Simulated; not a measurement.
# Changing one interface of Cd/AlN/Cd, part 2 of 6

What does a monolayer at the interface do to tunnelling in Cd/AlN/Cd? Both electrodes are Cd hcp(0001); the barrier is AlN zinc blende(111) (whole bilayers). In the first transport cell, after relaxation, the nearest pair of electrode and barrier is Cd–N at 2.76 Å, at a slant, at the lower face and Cd–Al at 3.12 Å, at a slant, at the upper one. Added layers are forced onto the same net, whatever their own spacing. All share a net of side 3.071 Å, which strains the lower electrode by +1.4 % and the barrier by -1.3 %, against typed lattice constants near PBE's. The first steps treat the bulk electrodes alone.

PBE DFT, plane waves, PAW files (the session's first sound run).

So far: The starting structure; Layer spacing of the electrode.

## 3. Relaxation, 14 atoms, spin none, start network

System of this step: Cd/AlN/Cd. The cell holds 14 atoms: 8 Cd, 3 N and 3 Al. Cell: a = 3.071 Å, b = 3.071 Å, c = 42.044 Å, α = 90.0°, β = 90.0°, γ = 120.0°. Vacuum lies along c.

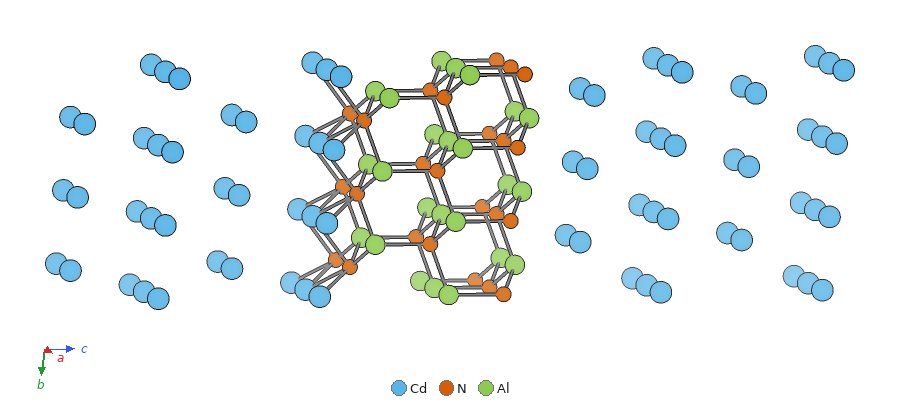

The cell of this step (cadmium blue, nitrogen orange, aluminium green). Bonds to atoms that aren't drawn are left out. 2×3×1 cells are drawn. Some periodic images of atoms are drawn too.

The starting distances are typed guesses, too rough for a quantity that is exponential in distance. A short slab in vacuum serves: only the barrier and the layers next to it are taken over, and later cells can add or drop layers in the barrier's middle. The dipole correction removes the field that unlike faces would set up across the vacuum.

input.yaml

```yaml
crystal:
  lattice:
    - [3.071, 0.0, 0.0]
    - [-1.5355, 2.659564015, 0.0]
    - [0.0, 0.0, 42.0442634074]
  atoms:
    - { symbol: Cd, position: [0.33333333, 0.66666667, 0.1902756607] }
    - { symbol: Cd, position: [0.0, 0.0, 0.2574193023] }
    - { symbol: Cd, position: [0.33333333, 0.66666667, 0.3245629438] }
    - { symbol: Cd, position: [0.0, 0.0, 0.3917065853] }
    - { symbol: "N", position: [0.33333333, 0.66666667, 0.4226841377] }
    - { symbol: Al, position: [0.66666667, 0.33333333, 0.4379261535] }
    - { symbol: "N", position: [0.66666667, 0.33333333, 0.483652201] }
    - { symbol: Al, position: [0.0, 0.0, 0.4988942169] }
    - { symbol: "N", position: [0.0, 0.0, 0.5446202644] }
    - { symbol: Al, position: [0.33333333, 0.66666667, 0.5598622802] }
    - { symbol: Cd, position: [0.66666667, 0.33333333, 0.6082934147] }
    - { symbol: Cd, position: [0.0, 0.0, 0.6754370562] }
    - { symbol: Cd, position: [0.66666667, 0.33333333, 0.7425806977] }
    - { symbol: Cd, position: [0.0, 0.0, 0.8097243393] }
kpoints:
  mp_grid: { grid: [8, 8, 1] }
scf:
  occupations: { method: fermi_dirac, width: 0.1 }
  max_iter: 150
hamiltonian:
  xc: pbe
efield:
  axis: 3
  dipole_correction: true
relax:
  f_tol: 0.04
  max_steps: 60
output:
  forces: true
```

Started as:

```console
$ dft run input.yaml --threads 4 --pin off --max-ram 10240MiB --backend cpu --events-out ev --progress --plain --runs-dir out
```

Numbers of over 12 decimals in the logs are rounded to 6 here.

Log:

```text
[...]
Crystal: 14 atoms, lattice volume = 343.397 Å³
Basis set: ecut = 420 eV, 6681 PW (Γ), exchange–correlation on 48×48×576 points (8 copies of the dense FFT grid, shifted against one another)
Bands: 111, of which v1, the nominal top of the filled ones, is band 92 counted from 1 (91 counted from 0)
Symmetry: 6 space group operations
[...]
k-points: 10 of 64 (time reversal used)
[...]
SCF iter   1: F=—  HF=-68803.415385 eV  |F-HF|=—  |Δ(HF+E_count)|=         —  Δρ=3.27e-3  dr2=1.48e0  ethr=1.77e-3  p=-0.009 e·Å  D=-4.59e-3 V/Å  ΔV_dip=0.19 eV  dr2_dipole=8.68e-2  V_vac-E_F(+/−)=3.97/3.78 eV  ⟨swp⟩=7.6  Hψ=4728  notcnv=0  defer=48
efield: sawtooth ramp at fractional position 0.9500 (placed from the atoms, in the widest stretch of the axis that holds none; the zero of the levels goes with the place), width 0.1000; the density the first Hamiltonian is built on has a dipole p = -0.009 e·Å; the dipole correction subtracts the counter field D = -4.59e-3 V/Å, which shifts the + side's vacuum level by +0.19 eV against the − side's; the planar-averaged density in the ramp window peaks in size at 3.2e-5 e/Å³
[...]
SCF iter   2: F=—  HF=-68803.377226 eV  |F-HF|=—  |Δ(HF+E_count)|=   3.82e-2  Δρ=2.81e-3  dr2=3.93e-1  ethr=8.03e-4  p=-0.003 e·Å  D=-1.46e-3 V/Å  ΔV_dip=0.06 eV  dr2_dipole=7.60e-2  V_vac-E_F(+/−)=3.88/3.82 eV  ⟨swp⟩=2.3  Hψ=1391  notcnv=0  defer=70
[...]
SCF iter   6: F=-68803.358421 eV  HF=-68803.358439 eV  |F-HF|=1.74e-5  |Δ(HF+E_count)|=   3.62e-6  Δρ=5.20e-5  dr2=1.89e-5  ethr=2.17e-8  p=-0.001 e·Å  D=-5.72e-4 V/Å  ΔV_dip=0.02 eV  dr2_dipole=1.56e-6  V_vac-E_F(+/−)=3.92/3.89 eV  ⟨swp⟩=3.0  Hψ=4221  notcnv=0
SCF 1 converged in 6 iterations: F = -68803.358421 eV  dr2 = 1.89e-5
[...]
relax step   1: F+E_penalty+E_count = -68803.35842133 eV  Δ(F+E_penalty+E_count) = +0.000e0 eV  max|allowed force component| = 6.802e0 eV/Å  Δτ_max = 0.0000 Å  (6 SCF iters, dr2 threshold 4.00e-5 eV, accepted)
[...]
SCF iter   1: F=—  HF=-68804.994981 eV  |F-HF|=—  |Δ(HF+E_count)|=         —  Δρ=5.07e-3  dr2=6.10e-1  ethr=3.28e-4  p=-0.001 e·Å  D=-5.72e-4 V/Å  ΔV_dip=0.02 eV  dr2_dipole=3.31e-6  V_vac-E_F(+/−)=3.94/3.92 eV  ⟨swp⟩=1.0  Hψ=4112  notcnv=0  defer=63
efield: sawtooth ramp at fractional position 0.9500 (handed on by an earlier solve), width 0.1000; the density the first Hamiltonian is built on has a dipole p = -0.001 e·Å; the dipole correction subtracts the counter field D = -5.72e-4 V/Å, which shifts the + side's vacuum level by +0.02 eV against the − side's; the planar-averaged density in the ramp window peaks in size at 9.2e-6 e/Å³
[...]
SCF iter   2: F=—  HF=-68804.948592 eV  |F-HF|=—  |Δ(HF+E_count)|=   4.64e-2  Δρ=2.89e-3  dr2=3.87e-2  ethr=3.28e-4  p=-0.004 e·Å  D=-2.16e-3 V/Å  ΔV_dip=0.09 eV  dr2_dipole=8.28e-3  V_vac-E_F(+/−)=3.91/3.82 eV  ⟨swp⟩=2.4  Hψ=1764  notcnv=0  defer=63
[...]
SCF iter   5: F=-68804.939995 eV  HF=-68804.940043 eV  |F-HF|=4.82e-5  |Δ(HF+E_count)|=   9.83e-5  Δρ=6.73e-5  dr2=4.48e-5  ethr=5.43e-8  p=-0.006 e·Å  D=-3.13e-3 V/Å  ΔV_dip=0.13 eV  dr2_dipole=1.82e-5  V_vac-E_F(+/−)=3.91/3.78 eV  ⟨swp⟩=3.1  Hψ=4838  notcnv=0
SCF 2 converged in 5 iterations: F = -68804.939995 eV  dr2 = 4.48e-5
relax step   2: F+E_penalty+E_count = -68804.93999504 eV  Δ(F+E_penalty+E_count) = -1.582e0 eV  max|allowed force component| = 3.388e0 eV/Å  Δτ_max = 0.1968 Å  (5 SCF iters, dr2 threshold 1.00e-4 eV, accepted)
SCF iter   1: F=—  HF=-68805.638911 eV  |F-HF|=—  |Δ(HF+E_count)|=         —  Δρ=4.37e-3  dr2=1.26e0  ethr=3.02e-3  p=-0.006 e·Å  D=-3.13e-3 V/Å  ΔV_dip=0.13 eV  dr2_dipole=1.85e-1  V_vac-E_F(+/−)=3.97/3.84 eV  ⟨swp⟩=4.5  Hψ=2735  notcnv=0  defer=31
[...]
SCF iter   6: F=-68805.569998 eV  HF=-68805.570002 eV  |F-HF|=4.10e-6  |Δ(HF+E_count)|=   4.32e-6  Δρ=2.95e-5  dr2=6.14e-6  ethr=2.74e-8  p=-0.009 e·Å  D=-4.49e-3 V/Å  ΔV_dip=0.19 eV  dr2_dipole=1.84e-7  V_vac-E_F(+/−)=3.91/3.72 eV  ⟨swp⟩=3.9  Hψ=3145  notcnv=0
SCF 3 converged in 6 iterations: F = -68805.569998 eV  dr2 = 6.14e-6
relax step   3: F+E_penalty+E_count = -68805.56999822 eV  Δ(F+E_penalty+E_count) = -6.300e-1 eV  max|allowed force component| = 9.650e-1 eV/Å  Δτ_max = 0.1991 Å  (6 SCF iters, dr2 threshold 1.00e-4 eV, accepted)
[...]
relax step   4: F+E_penalty+E_count = -68805.81008144 eV  Δ(F+E_penalty+E_count) = -2.401e-1 eV  max|allowed force component| = 4.741e-1 eV/Å  Δτ_max = 0.2000 Å  (6 SCF iters, dr2 threshold 7.55e-5 eV, accepted)
[...]
relax step   5: F+E_penalty+E_count = -68805.88762652 eV  Δ(F+E_penalty+E_count) = -7.755e-2 eV  max|allowed force component| = 2.120e-1 eV/Å  Δτ_max = 0.1972 Å  (6 SCF iters, dr2 threshold 1.82e-5 eV, accepted)
[...]
relax step   6: F+E_penalty+E_count = -68805.90540717 eV  Δ(F+E_penalty+E_count) = -1.778e-2 eV  max|allowed force component| = 2.281e-1 eV/Å  Δτ_max = 0.1541 Å  (6 SCF iters, dr2 threshold 8.98e-6 eV, accepted)
[...]
relax step   7: F+E_penalty+E_count = -68805.91467729 eV  Δ(F+E_penalty+E_count) = -9.270e-3 eV  max|allowed force component| = 1.472e-1 eV/Å  Δτ_max = 0.1536 Å  (6 SCF iters, dr2 threshold 1.04e-5 eV, accepted)
[...]
relax step   8: F+E_penalty+E_count = -68805.92061753 eV  Δ(F+E_penalty+E_count) = -5.940e-3 eV  max|allowed force component| = 9.286e-2 eV/Å  Δτ_max = 0.1949 Å  (6 SCF iters, dr2 threshold 9.02e-6 eV, accepted)
[...]
relax step   9: F+E_penalty+E_count = -68805.92111826 eV  Δ(F+E_penalty+E_count) = -5.007e-4 eV  max|allowed force component| = 5.283e-2 eV/Å  Δτ_max = 0.0584 Å  (6 SCF iters, dr2 threshold 3.43e-6 eV, accepted)
SCF iter   1: F=—  HF=-68805.921511 eV  |F-HF|=—  |Δ(HF+E_count)|=         —  Δρ=5.13e-4  dr2=3.20e-3  ethr=2.60e-5  p=-0.006 e·Å  D=-2.91e-3 V/Å  ΔV_dip=0.12 eV  dr2_dipole=9.37e-4  V_vac-E_F(+/−)=3.93/3.80 eV  ⟨swp⟩=4.2  Hψ=2322  notcnv=0  defer=73
[...]
SCF iter   6: F=-68805.921658 eV  HF=-68805.921658 eV  |F-HF|=6.46e-9  |Δ(HF+E_count)|=   5.42e-8  Δρ=3.47e-6  dr2=6.14e-8  ethr=5.43e-11  p=-0.007 e·Å  D=-3.64e-3 V/Å  ΔV_dip=0.15 eV  dr2_dipole=7.02e-10  V_vac-E_F(+/−)=3.96/3.80 eV  ⟨swp⟩=5.0  Hψ=3984  notcnv=0
[...]
SCF 10 converged in 6 iterations: F = -68805.921658 eV  dr2 = 6.14e-8
relax step  10: F+E_penalty+E_count = -68805.92165824 eV  Δ(F+E_penalty+E_count) = -5.400e-4 eV  max|allowed force component| = 1.328e-2 eV/Å  Δτ_max = 0.0474 Å  (6 SCF iters, accepted)
SCF converged after 6 iterations
Free energy (F): -68805.921658 eV
[...]
Internal energy: -68805.812851 eV  (E = F + TS)
E sigma→0 (E₀):  -68805.867254 eV
Entropy (-TS):   -0.108808 eV (-7.772 meV/atom)
Fermi energy:    7.751500 eV
Dipole field:    D = -0.003613 V/Å  (p = -0.006857 e·Å, saw-weighted, corrected)
Work function:   Φ+ = 3.9561 eV   Φ− = 3.8036 eV
Levels:          The Fermi level and band energies are counted from a zero that moves with the ramp; work functions are not
Vacuum region:   at the solve's end the planar-averaged density reaches 6.43e-5 e/Å³ inside the ramp window [0.9262, 0.0738] (bound 1e-5 e/Å³)
[...]
--- Forces (eV/Å), atoms counted from 1 ---
  atom   1  Cd    -0.00000000    -0.00000000    -0.00114345
  atom   2  Cd     0.00000000     0.00000000     0.00307851
  atom   3  Cd    -0.00000000    -0.00000000    -0.00361025
  atom   4  Cd     0.00000000     0.00000000     0.00716264
  atom   5  N      0.00000000     0.00000000     0.00714951
  atom   6  Al     0.00000000     0.00000000    -0.01177580
  atom   7  N     -0.00000000    -0.00000000     0.00753518
  atom   8  Al     0.00000000     0.00000000    -0.00306416
  atom   9  N     -0.00000000    -0.00000000    -0.00277286
  atom  10  Al     0.00000000     0.00000000     0.00316470
  atom  11  Cd    -0.00000000    -0.00000000     0.00613017
  atom  12  Cd    -0.00000000    -0.00000000    -0.00557549
  atom  13  Cd     0.00000000     0.00000000    -0.01328942
  atom  14  Cd    -0.00000000    -0.00000000     0.00691777
  max |Σ_I F_I| component: 9.29e-5 eV/Å
--- Relaxed structure (10 steps of the walk, 10 accepted, 0 SCFs on fresh bases) ---
  F+E_penalty+E_count = -68805.92165824 eV   max|allowed force component| = 1.328e-2 eV/Å
  atoms:
    - { symbol: Cd, position: [0.333333, 0.666667, 0.171816] }
    - { symbol: Cd, position: [-1.5447308463491338e-17, 0, 0.242175] }
    - { symbol: Cd, position: [0.333333, 0.666667, 0.309015] }
    - { symbol: Cd, position: [-1.4897510308015884e-17, 0, 0.377005] }
    - { symbol: N, position: [0.333333, 0.666667, 0.427333] }
    - { symbol: Al, position: [0.666667, 0.333333, 0.441709] }
    - { symbol: N, position: [0.666667, 0.333333, 0.487937] }
    - { symbol: Al, position: [3.563835056668875e-18, 0, 0.502411] }
    - { symbol: N, position: [4.032396595233984e-18, 0, 0.548600] }
    - { symbol: Al, position: [0.333333, 0.666667, 0.563788] }
    - { symbol: Cd, position: [0.666667, 0.333333, 0.624771] }
    - { symbol: Cd, position: [1.1557688063061659e-17, 0, 0.686843] }
    - { symbol: Cd, position: [0.666667, 0.333333, 0.749479] }
    - { symbol: Cd, position: [5.100700185020795e-18, 0, 0.814758] }
```

Elapsed: 1.9 min, on 4 threads of Intel Xeon at 2.50GHz (Skylake/Cascade Lake), shared host; peak memory 1.1 GiB; 6.9 min of CPU time.

Step by step:

```
step  energy less that of the first step (eV)  largest force component (eV/Å)
   1                                   0.0000                          6.8023
   2                                  -1.5816                          3.3881
   3                                  -2.2116                          0.9650
   4                                  -2.4517                          0.4741
   5                                  -2.5292                          0.2120
   6                                  -2.5470                          0.2281
   7                                  -2.5563                          0.1472
   8                                  -2.5622                          0.0929
   9                                  -2.5627                          0.0528
  10                                  -2.5632                          0.0133
```

The run keeps the 6 symmetry operations that it works with, so distortions that break them were not tested.

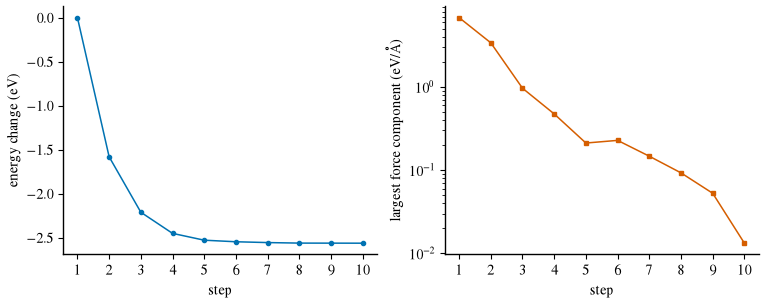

Energy and largest force along the relaxation.

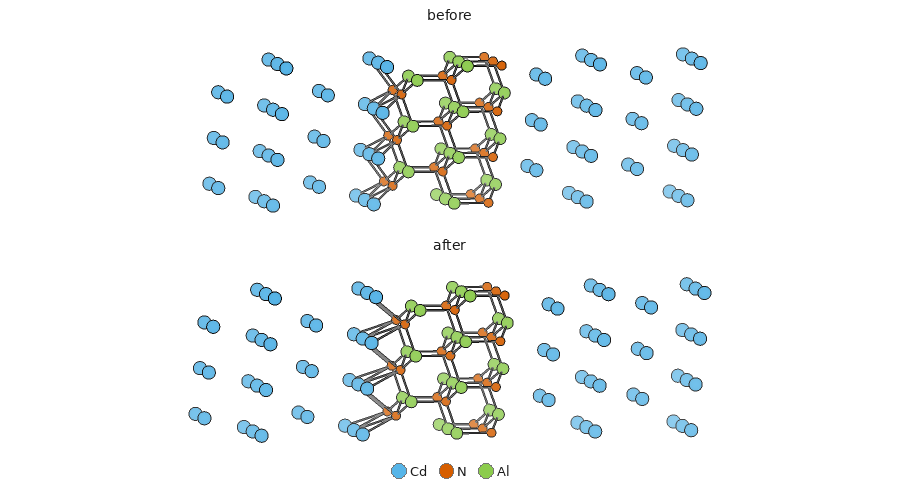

Before and after, at one scale. Bonds to atoms that aren't drawn are left out.

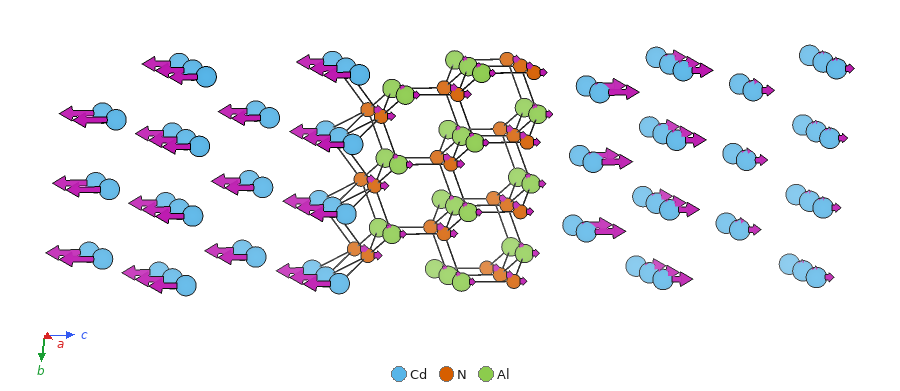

Displacements in the relaxation, exaggerated; the longest in the cell stands for 0.78 Å. Bonds to atoms that aren't drawn are left out. 2×3×1 cells are drawn. Some periodic images of atoms are drawn too.

The atoms that moved most (Å):

```
atom     dx     dy      dz  length
 Cd1  0.000  0.000  -0.776   0.776
Cd11  0.000  0.000   0.693   0.693
 Cd3  0.000  0.000  -0.654   0.654
 Cd2  0.000  0.000  -0.641   0.641
 Cd4  0.000  0.000  -0.618   0.618
Cd12  0.000  0.000   0.480   0.480
Cd13  0.000  0.000   0.290   0.290
Cd14  0.000  0.000   0.212   0.212
```

Numbers from this step:

```yaml
free_energy: -68805.9217 eV
fermi_energy: 7.752 eV
```

The largest force component on a free atom ends at 0.013 eV/Å. At one or more of this run's solves the program warned of density in the dipole ramp over its bound, where dipole, forces and levels can be off.

(Continued in part 3 of 6.)

[Logs are printed without paths, hosts, clocks, repeated set-up lines and the standing remarks that a program may print on its own settings, such as how far it seeks lower states.]

[Hosts, paths, dates, database ids (printed as entryN), source tags and the programs' standing remarks are cut or masked in the printed files.]
